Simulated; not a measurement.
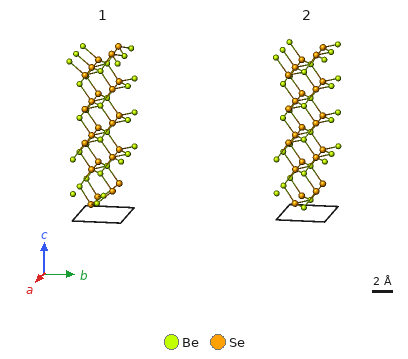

Two geometries of a slab of composition Be10Se10, drawn at one scale. One is the start of a relaxation, the other its converged end. Style: ball-and-stick. Shown: the 2 × 1 repeat of the cell, outlined in the plane, without the vacuum (origin shifted), slightly off an axis.

Computed with an electronic-structure code, DFT, PBEsol, PAW, plane waves. (plane-wave cutoff 420 eV; k-point mesh 6 × 4 × 1; no spin polarisation; atoms relaxed in a fixed cell; force threshold 0.03 eV/Å; at most 80 steps)

Which of the two is the end point?

Answer. Structure 1 is the relaxed one. The atom that moves furthest relative to the layer's centre is a Be atom (0.53 Å at 35° to the normal (+c side)). Largest moves by element: Be 0.53 Å, Se 0.13 Å. The cell stays as it was. Some distances before and after: Be–Se 2.274 → 2.148 Å, Be–Se 2.237 → 2.157 Å, Be–Se 2.186 → 2.251 Å, Be–Se 2.206 → 2.148 Å. Among the angles between lasting bonds that change: Be–Se–Be 110.8° → 91.4°, Be–Se–Be 107.8° → 91.4°, Be–Se–Be 106.5° → 91.4°. After 5 geometry steps the energy has fallen by 1.063 eV per cell of the calculation. The largest force component goes from 1.3 to 0.0019 eV/Å.

Run time: a run of the PBEsol relaxation behind this (20 atoms in its input) took 4.9 s of wall time on one NVIDIA GB200 GPU, with 8 threads of Arm Neoverse V2. Command: `dft run in.yaml --threads 8 --pin off --max-ram 118750MiB --runs-dir r --events-out ev --progress --plain --backend cuda --devices 0, --max-vram 170GiB`. The host was shared, and the program was a development build.
